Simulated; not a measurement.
## Molecular dynamics, with input and output: WH3Cl3O3 (part 1 of 4)

WH3Cl3O3, computed with RHF/def2-SVP.

It belongs to a series of runs on one base structure; here: dynamics from the start.

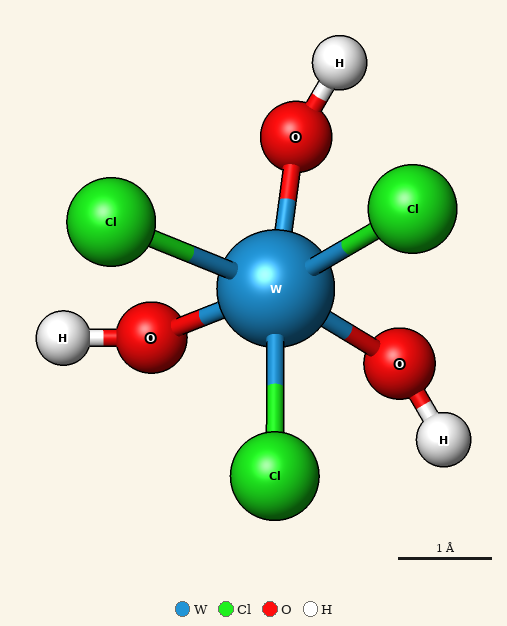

**Figure 1.** The structure as given in the input (ball-and-stick view, seen at a tilt). Sticks mark near contacts. Bond lengths as drawn: Cl–W 2.37 Å, H–O 0.95 Å and O–W 1.83 Å.

Input file:
```yaml
crystal:
  periodic: [false, false, false]
  atoms:
    - { symbol: W, position_ang: [0.208799, -0.123529, -0.028392] }
    - { symbol: Cl, position_ang: [0.394011, 0.131326, 2.324808] }
    - { symbol: O, position_ang: [2.039608, -0.159445, 0.00774] }
    - { symbol: H, position_ang: [2.709182, -0.077268, 0.675148] }
    - { symbol: Cl, position_ang: [0.075322, 2.243624, -0.137697] }
    - { symbol: Cl, position_ang: [-2.144379, -0.10664, 0.286437] }
    - { symbol: O, position_ang: [0.027517, -1.944293, 0.050459] }
    - { symbol: H, position_ang: [-0.684928, -2.551314, 0.206962] }
    - { symbol: O, position_ang: [0.105325, -0.040989, -1.854283] }
    - { symbol: H, position_ang: [0.006043, 0.641927, -2.505682] }
basis:
  gaussian: { orbitals: def2-SVP }
hamiltonian:
  xc: hf
md:
  timestep: 0.25
  n_steps: 150
  ensemble: nvt_nose_hoover
  temperature: 2000.0
  initial_velocities: maxwell_boltzmann
  seed: 16124
  nose_hoover: { tau: 20.0, chain_length: 1 }
```

Command:
```bash
dft run input.yaml --threads 2 --pin off --max-ram 3072MiB --backend cpu --events-out ev --progress --plain --runs-dir out
```

Output:
```
Engine: dft, aarch64-unknown-linux-gnu
Functional definition: HF
  exchange = exact_x
  correlation = 0
1455 factors; integrals over basis functions are off by at most 2.7e-4 eV
mean field evaluation 1: about -45452.4527 eV, gradient 7.3e1 eV
mean field evaluation 2: about -45452.7315 eV, gradient 7.3e1 eV
mean field evaluation 4: about -45463.2913 eV, gradient 6.6e0 eV
mean field evaluation 8: about -45463.4367 eV, gradient 9.4e-1 eV
mean field evaluation 16: about -45463.4409 eV, gradient 2.2e-5 eV
mean field -45463.44092995 eV, -1670.7506379487 hartree, gradient 2.2e-5 eV, S^2 0.000000; 0 other end points of the search recorded, 0 dependent functions left out
the calculation of the forces begins
reference -45463.44092995 eV, -1670.7506379487 hartree; 46, 46 occupied and 97, 97 virtual orbitals, 1455 factors
md step     0: t =     0.00 fs  T =  2000.0 K  F+E_penalty+E_count = -45463.44092995 eV  E_kin = 2.068160 eV  conserved = -45461.37276997 eV  (42 SCF iters)
these checks for a lower state are left out or cut short: starts, cluster_reference, orbital_swaps, neighbouring_geometries, increment
1455 factors; integrals over basis functions are off by at most 2.6e-4 eV
mean field -45463.42717894 eV, -1670.7501326085 hartree, gradient 2.3e-5 eV, S^2 0.000000; 0 other end points of the search recorded, 0 dependent functions left out
the calculation of the forces begins
reference -45463.42717894 eV, -1670.7501326085 hartree; 46, 46 occupied and 97, 97 virtual orbitals, 1455 factors
md step     1: t =     0.25 fs  T =  1986.6 K  F+E_penalty+E_count = -45463.42717894 eV  E_kin = 2.054338 eV  conserved = -45461.37284115 eV  (43 SCF iters)
[... from here on the SCF iterations and repeated set-up lines of each step are left out, up to the last step ...]
md step     2: t =     0.50 fs  T =  1947.4 K  F+E_penalty+E_count = -45463.38641296 eV  E_kin = 2.013793 eV  conserved = -45461.37262666 eV  (44 SCF iters)
md step     3: t =     0.75 fs  T =  1886.5 K  F+E_penalty+E_count = -45463.32283155 eV  E_kin = 1.950750 eV  conserved = -45461.37211008 eV  (44 SCF iters)
md step     4: t =     1.00 fs  T =  1812.2 K  F+E_penalty+E_count = -45463.24524478 eV  E_kin = 1.873975 eV  conserved = -45461.37135537 eV  (44 SCF iters)
md step     5: t =     1.25 fs  T =  1736.5 K  F+E_penalty+E_count = -45463.16596485 eV  E_kin = 1.795634 eV  conserved = -45461.37052342 eV  (44 SCF iters)
md step     6: t =     1.50 fs  T =  1671.8 K  F+E_penalty+E_count = -45463.09826981 eV  E_kin = 1.728798 eV  conserved = -45461.36984017 eV  (44 SCF iters)
md step     7: t =     1.75 fs  T =  1628.6 K  F+E_penalty+E_count = -45463.05295309 eV  E_kin = 1.684065 eV  conserved = -45461.36951294 eV  (45 SCF iters)
md step     8: t =     2.00 fs  T =  1611.6 K  F+E_penalty+E_count = -45463.03520839 eV  E_kin = 1.666548 eV  conserved = -45461.36963466 eV  (45 SCF iters)
md step     9: t =     2.25 fs  T =  1619.3 K  F+E_penalty+E_count = -45463.04324917 eV  E_kin = 1.674536 eV  conserved = -45461.37013580 eV  (45 SCF iters)
md step    10: t =     2.50 fs  T =  1644.4 K  F+E_penalty+E_count = -45463.06931867 eV  E_kin = 1.700466 eV  conserved = -45461.37082814 eV  (45 SCF iters)
md step    11: t =     2.75 fs  T =  1676.5 K  F+E_penalty+E_count = -45463.10249757 eV  E_kin = 1.733632 eV  conserved = -45461.37149821 eV  (45 SCF iters)
md step    12: t =     3.00 fs  T =  1705.2 K  F+E_penalty+E_count = -45463.13193602 eV  E_kin = 1.763333 eV  conserved = -45461.37199466 eV  (45 SCF iters)
md step    13: t =     3.25 fs  T =  1722.5 K  F+E_penalty+E_count = -45463.14923505 eV  E_kin = 1.781217 eV  conserved = -45461.37226008 eV  (44 SCF iters)
md step    14: t =     3.50 fs  T =  1723.6 K  F+E_penalty+E_count = -45463.14945305 eV  E_kin = 1.782313 eV  conserved = -45461.37231474 eV  (43 SCF iters)
md step    15: t =     3.75 fs  T =  1706.7 K  F+E_penalty+E_count = -45463.13093629 eV  E_kin = 1.764901 eV  conserved = -45461.37221604 eV  (43 SCF iters)
md step    16: t =     4.00 fs  T =  1672.7 K  F+E_penalty+E_count = -45463.09452825 eV  E_kin = 1.729754 eV  conserved = -45461.37202582 eV  (43 SCF iters)
md step    17: t =     4.25 fs  T =  1623.9 K  F+E_penalty+E_count = -45463.04266840 eV  E_kin = 1.679263 eV  conserved = -45461.37178959 eV  (43 SCF iters)
md step    18: t =     4.50 fs  T =  1563.5 K  F+E_penalty+E_count = -45462.97869284 eV  E_kin = 1.616737 eV  conserved = -45461.37153186 eV  (43 SCF iters)
md step    19: t =     4.75 fs  T =  1495.0 K  F+E_penalty+E_count = -45462.90642639 eV  E_kin = 1.545993 eV  conserved = -45461.37126178 eV  (46 SCF iters)
md step    20: t =     5.00 fs  T =  1422.7 K  F+E_penalty+E_count = -45462.83000371 eV  E_kin = 1.471165 eV  conserved = -45461.37098012 eV  (44 SCF iters)
md step    21: t =     5.25 fs  T =  1350.6 K  F+E_penalty+E_count = -45462.75379646 eV  E_kin = 1.396623 eV  conserved = -45461.37069208 eV  (44 SCF iters)
md step    22: t =     5.50 fs  T =  1283.1 K  F+E_penalty+E_count = -45462.68229430 eV  E_kin = 1.326847 eV  conserved = -45461.37041249 eV  (45 SCF iters)
md step    23: t =     5.75 fs  T =  1224.4 K  F+E_penalty+E_count = -45462.61984353 eV  E_kin = 1.266162 eV  conserved = -45461.37016854 eV  (44 SCF iters)
md step    24: t =     6.00 fs  T =  1178.2 K  F+E_penalty+E_count = -45462.57020925 eV  E_kin = 1.218308 eV  conserved = -45461.36999575 eV  (44 SCF iters)
md step    25: t =     6.25 fs  T =  1146.8 K  F+E_penalty+E_count = -45462.53601972 eV  E_kin = 1.185894 eV  conserved = -45461.36993141 eV  (44 SCF iters)
md step    26: t =     6.50 fs  T =  1131.3 K  F+E_penalty+E_count = -45462.51821159 eV  E_kin = 1.169850 eV  conserved = -45461.37000000 eV  (44 SCF iters)
md step    27: t =     6.75 fs  T =  1130.5 K  F+E_penalty+E_count = -45462.51564421 eV  E_kin = 1.169051 eV  conserved = -45461.37021054 eV  (44 SCF iters)
md step    28: t =     7.00 fs  T =  1141.3 K  F+E_penalty+E_count = -45462.52498521 eV  E_kin = 1.180199 eV  conserved = -45461.37055005 eV  (45 SCF iters)
md step    29: t =     7.25 fs  T =  1158.6 K  F+E_penalty+E_count = -45462.54093032 eV  E_kin = 1.198041 eV  conserved = -45461.37098634 eV  (45 SCF iters)
md step    30: t =     7.50 fs  T =  1175.8 K  F+E_penalty+E_count = -45462.55673060 eV  E_kin = 1.215883 eV  conserved = -45461.37147111 eV  (43 SCF iters)
md step    31: t =     7.75 fs  T =  1186.0 K  F+E_penalty+E_count = -45462.56497383 eV  E_kin = 1.226368 eV  conserved = -45461.37194316 eV  (44 SCF iters)
md step    32: t =     8.00 fs  T =  1182.2 K  F+E_penalty+E_count = -45462.55856960 eV  E_kin = 1.222453 eV  conserved = -45461.37233019 eV  (43 SCF iters)
md step    33: t =     8.25 fs  T =  1159.1 K  F+E_penalty+E_count = -45462.53190389 eV  E_kin = 1.198565 eV  conserved = -45461.37255095 eV  (44 SCF iters)
md step    34: t =     8.50 fs  T =  1113.9 K  F+E_penalty+E_count = -45462.48210598 eV  E_kin = 1.151860 eV  conserved = -45461.37252455 eV  (43 SCF iters)
md step    35: t =     8.75 fs  T =  1047.7 K  F+E_penalty+E_count = -45462.41025799 eV  E_kin = 1.083412 eV  conserved = -45461.37219419 eV  (44 SCF iters)
md step    36: t =     9.00 fs  T =   966.1 K  F+E_penalty+E_count = -45462.32217876 eV  E_kin = 0.998979 eV  conserved = -45461.37156381 eV  (43 SCF iters)
md step    37: t =     9.25 fs  T =   878.8 K  F+E_penalty+E_count = -45462.22823862 eV  E_kin = 0.908785 eV  conserved = -45461.37073367 eV  (45 SCF iters)
md step    38: t =     9.50 fs  T =   798.7 K  F+E_penalty+E_count = -45462.14171723 eV  E_kin = 0.825897 eV  conserved = -45461.36990306 eV  (44 SCF iters)
md step    39: t =     9.75 fs  T =   738.0 K  F+E_penalty+E_count = -45462.07571122 eV  E_kin = 0.763196 eV  conserved = -45461.36931576 eV  (45 SCF iters)
md step    40: t =    10.00 fs  T =   705.7 K  F+E_penalty+E_count = -45462.03943831 eV  E_kin = 0.729782 eV  conserved = -45461.36915709 eV  (46 SCF iters)
md step    41: t =    10.25 fs  T =   704.3 K  F+E_penalty+E_count = -45462.03544971 eV  E_kin = 0.728274 eV  conserved = -45461.36946098 eV  (45 SCF iters)
md step    42: t =    10.50 fs  T =   729.4 K  F+E_penalty+E_count = -45462.05908694 eV  E_kin = 0.754257 eV  conserved = -45461.37009595 eV  (45 SCF iters)
md step    43: t =    10.75 fs  T =   771.8 K  F+E_penalty+E_count = -45462.10040620 eV  E_kin = 0.798112 eV  conserved = -45461.37083737 eV  (45 SCF iters)
md step    44: t =    11.00 fs  T =   820.3 K  F+E_penalty+E_count = -45462.14752682 eV  E_kin = 0.848227 eV  conserved = -45461.37147552 eV  (45 SCF iters)
md step    45: t =    11.25 fs  T =   864.7 K  F+E_penalty+E_count = -45462.18984132 eV  E_kin = 0.894131 eV  conserved = -45461.37189003 eV  (45 SCF iters)
md step    46: t =    11.50 fs  T =   897.9 K  F+E_penalty+E_count = -45462.21997861 eV  E_kin = 0.928450 eV  conserved = -45461.37205924 eV  (44 SCF iters)
md step    47: t =    11.75 fs  T =   916.2 K  F+E_penalty+E_count = -45462.23429957 eV  E_kin = 0.947442 eV  conserved = -45461.37202835 eV  (45 SCF iters)
md step    48: t =    12.00 fs  T =   919.2 K  F+E_penalty+E_count = -45462.23235023 eV  E_kin = 0.950508 eV  conserved = -45461.37186697 eV  (45 SCF iters)
md step    49: t =    12.25 fs  T =   908.3 K  F+E_penalty+E_count = -45462.21588924 eV  E_kin = 0.939272 eV  conserved = -45461.37163619 eV  (45 SCF iters)
md step    50: t =    12.50 fs  T =   886.5 K  F+E_penalty+E_count = -45462.18797354 eV  E_kin = 0.916677 eV  conserved = -45461.37137709 eV  (45 SCF iters)
md step    51: t =    12.75 fs  T =   857.2 K  F+E_penalty+E_count = -45462.15232400 eV  E_kin = 0.886371 eV  conserved = -45461.37110814 eV  (45 SCF iters)
md step    52: t =    13.00 fs  T =   824.3 K  F+E_penalty+E_count = -45462.11300120 eV  E_kin = 0.852372 eV  conserved = -45461.37083337 eV  (45 SCF iters)
md step    53: t =    13.25 fs  T =   792.0 K  F+E_penalty+E_count = -45462.07428547 eV  E_kin = 0.818943 eV  conserved = -45461.37055396 eV  (45 SCF iters)
md step    54: t =    13.50 fs  T =   764.5 K  F+E_penalty+E_count = -45462.04060578 eV  E_kin = 0.790514 eV  conserved = -45461.37027650 eV  (45 SCF iters)
md step    55: t =    13.75 fs  T =   746.1 K  F+E_penalty+E_count = -45462.01638166 eV  E_kin = 0.771523 eV  conserved = -45461.37002056 eV  (45 SCF iters)
md step    56: t =    14.00 fs  T =   740.8 K  F+E_penalty+E_count = -45462.00568664 eV  E_kin = 0.766082 eV  conserved = -45461.36981763 eV  (45 SCF iters)
md step    57: t =    14.25 fs  T =   751.8 K  F+E_penalty+E_count = -45462.01173864 eV  E_kin = 0.777467 eV  conserved = -45461.36970555 eV  (44 SCF iters)
md step    58: t =    14.50 fs  T =   780.9 K  F+E_penalty+E_count = -45462.03630578 eV  E_kin = 0.807539 eV  conserved = -45461.36971776 eV  (45 SCF iters)
md step    59: t =    14.75 fs  T =   828.0 K  F+E_penalty+E_count = -45462.07918145 eV  E_kin = 0.856207 eV  conserved = -45461.36987505 eV  (45 SCF iters)
md step    60: t =    15.00 fs  T =   890.8 K  F+E_penalty+E_count = -45462.13787390 eV  E_kin = 0.921115 eV  conserved = -45461.37017719 eV  (45 SCF iters)
md step    61: t =    15.25 fs  T =   964.8 K  F+E_penalty+E_count = -45462.20761417 eV  E_kin = 0.997631 eV  conserved = -45461.37060338 eV  (46 SCF iters)
md step    62: t =    15.50 fs  T =  1043.6 K  F+E_penalty+E_count = -45462.28169541 eV  E_kin = 1.079165 eV  conserved = -45461.37111459 eV  (45 SCF iters)
md step    63: t =    15.75 fs  T =  1119.6 K  F+E_penalty+E_count = -45462.35210736 eV  E_kin = 1.157779 eV  conserved = -45461.37165733 eV  (45 SCF iters)
md step    64: t =    16.00 fs  T =  1184.7 K  F+E_penalty+E_count = -45462.41041292 eV  E_kin = 1.225056 eV  conserved = -45461.37216426 eV  (45 SCF iters)
md step    65: t =    16.25 fs  T =  1231.2 K  F+E_penalty+E_count = -45462.44884225 eV  E_kin = 1.273192 eV  conserved = -45461.37255452 eV  (45 SCF iters)
md step    66: t =    16.50 fs  T =  1253.6 K  F+E_penalty+E_count = -45462.46158727 eV  E_kin = 1.296295 eV  conserved = -45461.37273692 eV  (45 SCF iters)
md step    67: t =    16.75 fs  T =  1249.2 K  F+E_penalty+E_count = -45462.44622310 eV  E_kin = 1.291811 eV  conserved = -45461.37262434 eV  (44 SCF iters)
md step    68: t =    17.00 fs  T =  1220.2 K  F+E_penalty+E_count = -45462.40501211 eV  E_kin = 1.261834 eV  conserved = -45461.37216536 eV  (45 SCF iters)
md step    69: t =    17.25 fs  T =  1173.8 K  F+E_penalty+E_count = -45462.34559834 eV  E_kin = 1.213790 eV  conserved = -45461.37139147 eV  (45 SCF iters)
md step    70: t =    17.50 fs  T =  1121.6 K  F+E_penalty+E_count = -45462.28041992 eV  E_kin = 1.159867 eV  conserved = -45461.37044960 eV  (45 SCF iters)
md step    71: t =    17.75 fs  T =  1078.0 K  F+E_penalty+E_count = -45462.22436874 eV  E_kin = 1.114714 eV  conserved = -45461.36959043 eV  (45 SCF iters)
md step    72: t =    18.00 fs  T =  1055.7 K  F+E_penalty+E_count = -45462.19094276 eV  E_kin = 1.091691 eV  conserved = -45461.36908395 eV  (44 SCF iters)
md step    73: t =    18.25 fs  T =  1062.7 K  F+E_penalty+E_count = -45462.18816671 eV  E_kin = 1.098894 eV  conserved = -45461.36909091 eV  (46 SCF iters)
md step    74: t =    18.50 fs  T =  1099.3 K  F+E_penalty+E_count = -45462.21612657 eV  E_kin = 1.136720 eV  conserved = -45461.36958017 eV  (45 SCF iters)
md step    75: t =    18.75 fs  T =  1158.7 K  F+E_penalty+E_count = -45462.26734590 eV  E_kin = 1.198150 eV  conserved = -45461.37034859 eV  (44 SCF iters)
md step    76: t =    19.00 fs  T =  1229.6 K  F+E_penalty+E_count = -45462.32973044 eV  E_kin = 1.271525 eV  conserved = -45461.37113327 eV  (45 SCF iters)
md step    77: t =    19.25 fs  T =  1300.0 K  F+E_penalty+E_count = -45462.39049826 eV  E_kin = 1.344324 eV  conserved = -45461.37173048 eV  (45 SCF iters)
md step    78: t =    19.50 fs  T =  1359.9 K  F+E_penalty+E_count = -45462.43935464 eV  E_kin = 1.406288 eV  conserved = -45461.37205290 eV  (45 SCF iters)
md step    79: t =    19.75 fs  T =  1403.2 K  F+E_penalty+E_count = -45462.47000830 eV  E_kin = 1.450973 eV  conserved = -45461.37211658 eV  (45 SCF iters)
md step    80: t =    20.00 fs  T =  1427.2 K  F+E_penalty+E_count = -45462.48013556 eV  E_kin = 1.475798 eV  conserved = -45461.37199300 eV  (45 SCF iters)
md step    81: t =    20.25 fs  T =  1432.4 K  F+E_penalty+E_count = -45462.47045185 eV  E_kin = 1.481202 eV  conserved = -45461.37176197 eV  (43 SCF iters)
md step    82: t =    20.50 fs  T =  1421.1 K  F+E_penalty+E_count = -45462.44357728 eV  E_kin = 1.469564 eV  conserved = -45461.37148312 eV  (45 SCF iters)
md step    83: t =    20.75 fs  T =  1396.7 K  F+E_penalty+E_count = -45462.40313290 eV  E_kin = 1.444317 eV  conserved = -45461.37118927 eV  (44 SCF iters)
md step    84: t =    21.00 fs  T =  1363.0 K  F+E_penalty+E_count = -45462.35321097 eV  E_kin = 1.409424 eV  conserved = -45461.37089022 eV  (44 SCF iters)
md step    85: t =    21.25 fs  T =  1324.0 K  F+E_penalty+E_count = -45462.29816980 eV  E_kin = 1.369168 eV  conserved = -45461.37058504 eV  (45 SCF iters)
md step    86: t =    21.50 fs  T =  1284.3 K  F+E_penalty+E_count = -45462.24258945 eV  E_kin = 1.328099 eV  conserved = -45461.37027337 eV  (45 SCF iters)
md step    87: t =    21.75 fs  T =  1248.4 K  F+E_penalty+E_count = -45462.19121190 eV  E_kin = 1.290961 eV  conserved = -45461.36996693 eV  (45 SCF iters)
md step    88: t =    22.00 fs  T =  1220.9 K  F+E_penalty+E_count = -45462.14871669 eV  E_kin = 1.262475 eV  conserved = -45461.36969192 eV  (45 SCF iters)
md step    89: t =    22.25 fs  T =  1205.8 K  F+E_penalty+E_count = -45462.11928271 eV  E_kin = 1.246896 eV  conserved = -45461.36948664 eV  (46 SCF iters)
md step    90: t =    22.50 fs  T =  1206.3 K  F+E_penalty+E_count = -45462.10598723 eV  E_kin = 1.247419 eV  conserved = -45461.36939069 eV  (45 SCF iters)
md step    91: t =    22.75 fs  T =  1223.9 K  F+E_penalty+E_count = -45462.11019213 eV  E_kin = 1.265562 eV  conserved = -45461.36943225 eV  (46 SCF iters)
md step    92: t =    23.00 fs  T =  1257.8 K  F+E_penalty+E_count = -45462.13109745 eV  E_kin = 1.300710 eV  conserved = -45461.36962162 eV  (46 SCF iters)
md step    93: t =    23.25 fs  T =  1305.4 K  F+E_penalty+E_count = -45462.16558374 eV  E_kin = 1.349930 eV  conserved = -45461.36994822 eV  (45 SCF iters)
md step    94: t =    23.50 fs  T =  1361.7 K  F+E_penalty+E_count = -45462.20837871 eV  E_kin = 1.408107 eV  conserved = -45461.37038539 eV  (45 SCF iters)
```

Time and hardware: the run behind this (10 atoms in its input) took 11 min of wall time on 2 threads of Arm Neoverse V1, with a peak memory of 0.45 GiB. The host was shared, and the program was a development build.
